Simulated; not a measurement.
# Calculations on SiH$_{4}$ClF

### Relaxation

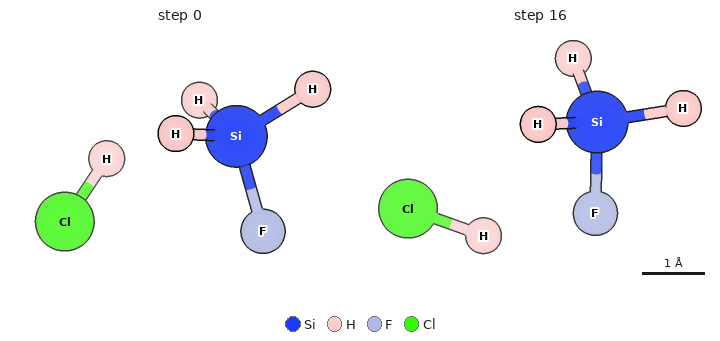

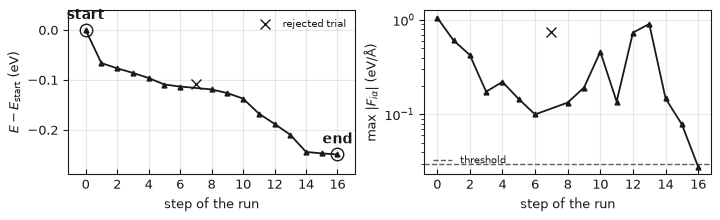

First and last geometry of a relaxation of SiH4ClF, with the history of the run. The picture is a ball-and-stick view, seen at a tilt.

The run was meant to prepare an end point of a later path (reaction) calculation, from a guessed geometry; whether the relaxed structure still is that end point isn't judged here.

Theory: RKS B3LYP-D4/def2-SVP. Settings: no spin polarisation; force threshold 0.03 eV/Å; at most 50 steps.

What do the curves and the structures tell?

It converged. The atom that moves furthest after the best rigid fit is an H atom (1.32 Å). Largest moves by element: H 1.32 Å, F 0.68 Å, Cl 0.44 Å, Si 0.23 Å. Near-neighbour distances that change, for instance: Cl–H 1.332 → 1.297 Å, F–Si 1.623 → 1.645 Å, H–Si 1.472 → 1.484 Å. Among the angles between lasting bonds that change: F–Si–H 110.4° → 108.1°, H–Si–H 108.7° → 110.9°. The energy falls by 0.249 eV in 15 accepted moves (16 points after the start). The largest force component goes from 1.1 to 0.028 eV/Å. The line search rejected the trial step at point 7 of the run, counted from 0.

```json
{"step": "0", "E − E(0), eV": "0.0000", "largest force component, eV/Å": "1.0597", "note": ""}
{"step": "1", "E − E(0), eV": "-0.0660", "largest force component, eV/Å": "0.6089", "note": ""}
{"step": "2", "E − E(0), eV": "-0.0766", "largest force component, eV/Å": "0.4263", "note": ""}
{"step": "3", "E − E(0), eV": "-0.0857", "largest force component, eV/Å": "0.1744", "note": ""}
{"step": "4", "E − E(0), eV": "-0.0959", "largest force component, eV/Å": "0.2215", "note": ""}
{"step": "5", "E − E(0), eV": "-0.1090", "largest force component, eV/Å": "0.1456", "note": ""}
{"step": "6", "E − E(0), eV": "-0.1131", "largest force component, eV/Å": "0.1002", "note": ""}
{"step": "7", "E − E(0), eV": "-0.1073", "largest force component, eV/Å": "0.7459", "note": "rejected"}
{"step": "8", "E − E(0), eV": "-0.1188", "largest force component, eV/Å": "0.1337", "note": ""}
{"step": "9", "E − E(0), eV": "-0.1261", "largest force component, eV/Å": "0.1929", "note": ""}
{"step": "10", "E − E(0), eV": "-0.1372", "largest force component, eV/Å": "0.4614", "note": ""}
{"step": "11", "E − E(0), eV": "-0.1671", "largest force component, eV/Å": "0.1370", "note": ""}
{"step": "12", "E − E(0), eV": "-0.1878", "largest force component, eV/Å": "0.7355", "note": ""}
{"step": "13", "E − E(0), eV": "-0.2096", "largest force component, eV/Å": "0.9084", "note": ""}
{"step": "14", "E − E(0), eV": "-0.2440", "largest force component, eV/Å": "0.1477", "note": ""}
{"step": "15", "E − E(0), eV": "-0.2469", "largest force component, eV/Å": "0.0786", "note": ""}
{"step": "16", "E − E(0), eV": "-0.2490", "largest force component, eV/Å": "0.0279", "note": ""}
```

### Relaxation

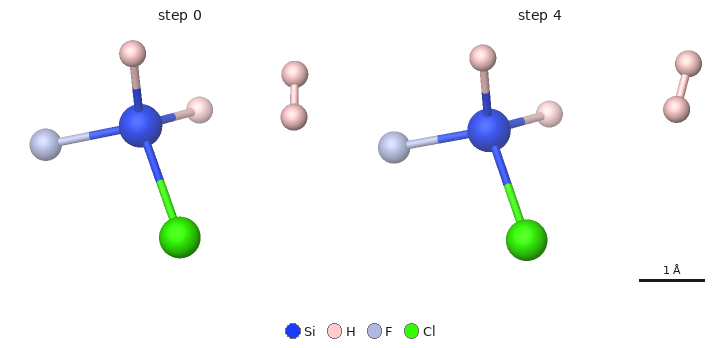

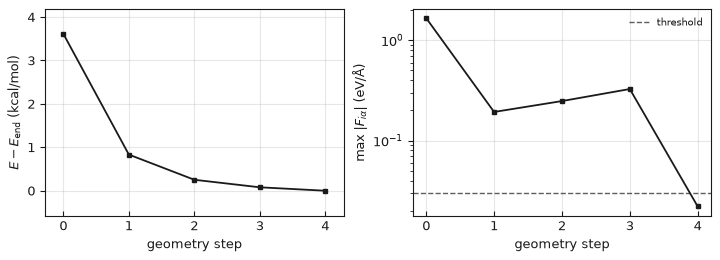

First and last geometry of a relaxation of SiH$_{4}$ClF, with the history of the run. A ball-and-stick model, seen at a tilt.

The run was meant to prepare an end point of a later path (reaction) calculation, from a guessed geometry; whether the relaxed structure still is that end point isn't judged here.

All numbers below come from RKS B3LYP-D4/def2-SVP. Set-up: no spin polarisation; force threshold 0.03 eV/Å; at most 50 steps.

Read the history and describe the run.

Answer. It converged. The largest move after the best rigid fit is that of an H atom, 0.58 Å. Largest moves by element: H 0.58 Å, Cl 0.23 Å, Si 0.20 Å, F 0.20 Å. Near-neighbour distances that change, for instance: Cl–Si 2.108 → 2.064 Å, H–H 0.718 → 0.761 Å. The energy falls by 3.61 kcal/mol in 4 geometry steps. Largest force component: 1.7 eV/Å at the start, 0.022 eV/Å at the end. The run took 6.5 s on 1 thread of INTEL(R) XEON(R) PLATINUM 8581C CPU @ 2.30GHz (Emerald Rapids), with other jobs on the host, peak memory 0.15 GiB.

| step | E − E(0), kcal/mol | largest force component, eV/Å |
| --- | --- | --- |
| 0 | 0.00 | 1.6598 |
| 1 | -2.78 | 0.1932 |
| 2 | -3.36 | 0.2479 |
| 3 | -3.53 | 0.3268 |
| 4 | -3.61 | 0.0221 |

Limits of the set-up: the start holds two separate molecules, 2.5 Å apart at their closest, whose relative position is a soft coordinate.

### Path

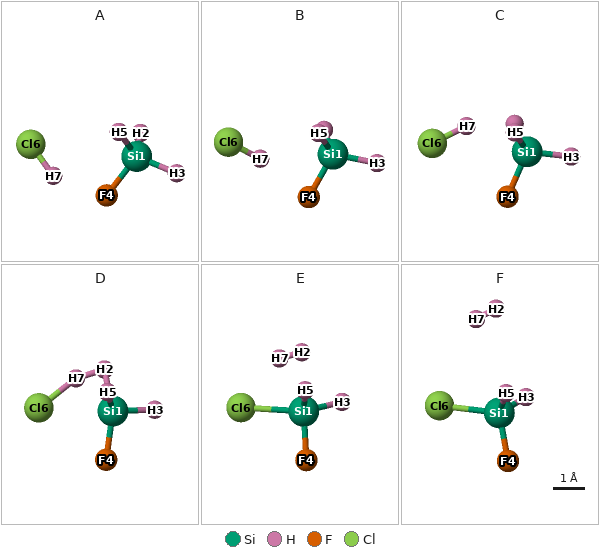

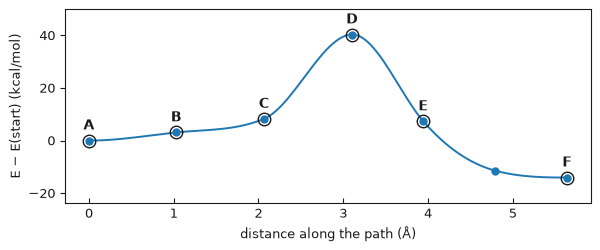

A search for the minimum-energy path of SiH₄ClF by the nudged elastic band. Images are numbered from 0 (start) to 6 (end). Frames A to F are images 0, 1, 2, 3, 4, 6. Style: ball-and-stick. Shown from a free direction.

The calculation used an electronic-structure code, RKS B3LYP-D4/def2-SVP. Settings: 5 movable images; climbing image; force threshold 0.05 eV/Å; iteration limit 60; starting path through a guess of the saddle point.

### What happens along the path, and what is the barrier?

Forward barrier 40.3 kcal/mol, backward barrier 54.4 kcal/mol, with image 3 at the top; the reaction energy is −14.1 kcal/mol. Breaking: Cl6–H7 (1.30 → 1.59 at the top → 3.10 Å), Si1–H2 (1.48 → 1.69 at the top → 3.45 Å). Forming: H2–H7 (3.23 → 0.99 at the top → 0.76 Å), Si1–Cl6 (3.68 → 2.53 at the top → 2.06 Å). The band converged in 18 iterations. The largest component of the band force went from 11 to 0.047 eV/Å. The climbing image converged on the top of the path. Its vibrational analysis gives one imaginary mode (1014i cm⁻¹), as a transition state must have.

Cost: 85 s on 1 thread of INTEL(R) XEON(R) PLATINUM 8581C CPU @ 2.30GHz (Emerald Rapids), with other jobs on the host, peak memory 0.16 GiB.
